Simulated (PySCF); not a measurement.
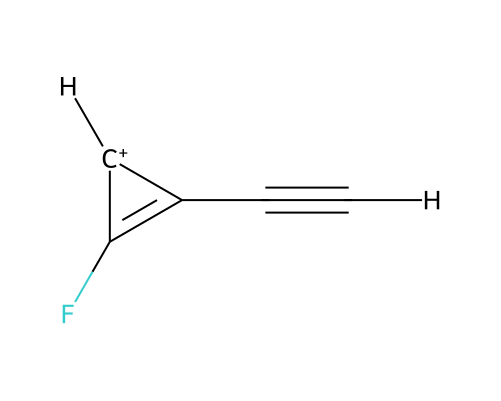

Structural formula above. Charge +1, singlet. The geometry was computed by an optimisation with PBE0-D3(BJ)/def2-SVP. No frequency run is at hand to confirm it as a minimum.

What does the molecule look like in three dimensions?

It has 8 atoms: 5 carbon, 2 hydrogen and 1 fluorine (C₅H₂F⁺). SMILES: `C#Cc1[cH+]c1F`. Independent rings (smallest set): 1 of 3 members, 1 of them aromatic. Among its groups: alkyne, C–F bond. The point group is Cs. All atoms lie on one plane. Coordination, clear cases only: 2 C linear.

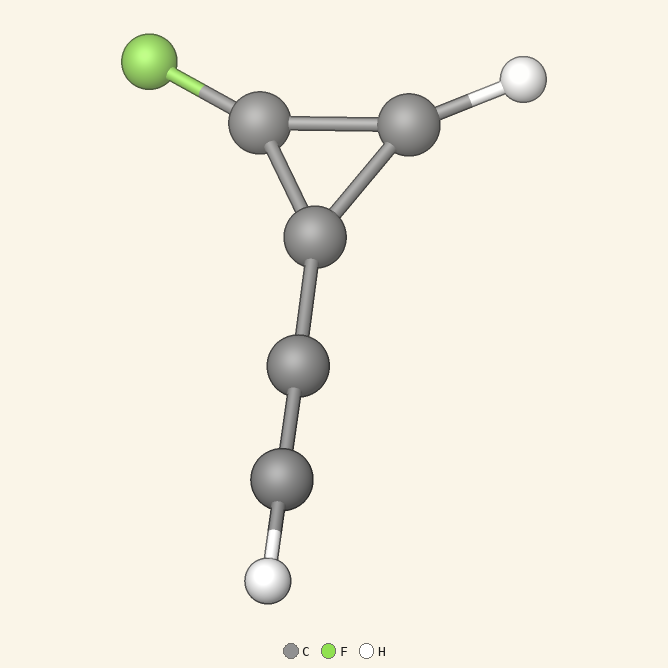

Cost: the PBE0-D3(BJ)/def2-SVP geometry optimisation behind this (8 atoms in its input) took 50 s of wall time on one thread (processor not recorded).
